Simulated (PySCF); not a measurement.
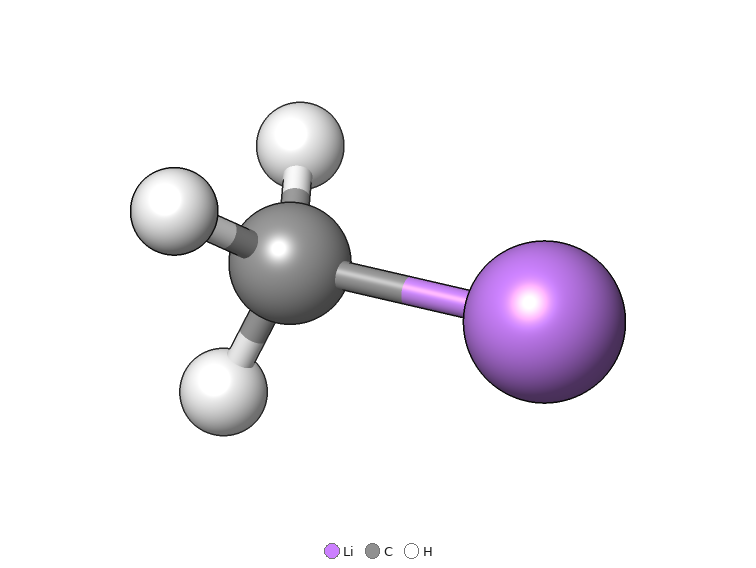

The picture comes from a calculation with PySCF.

The picture shows a molecular structure as a ball-and-stick model. Every bond is drawn as one stick, whatever its order.

Identify the structure.

It has 5 atoms: 1 carbon, 3 hydrogen and 1 lithium (CH₃Li). SMILES: `[Li][CH3]`. This geometry has C3v symmetry. Coordination: 1 C tetrahedral.

Time and hardware: the PBE0-D3(BJ)/def2-SVP geometry optimisation behind this (5 atoms in its input) took 1.3 s of wall time on one thread (processor not recorded).
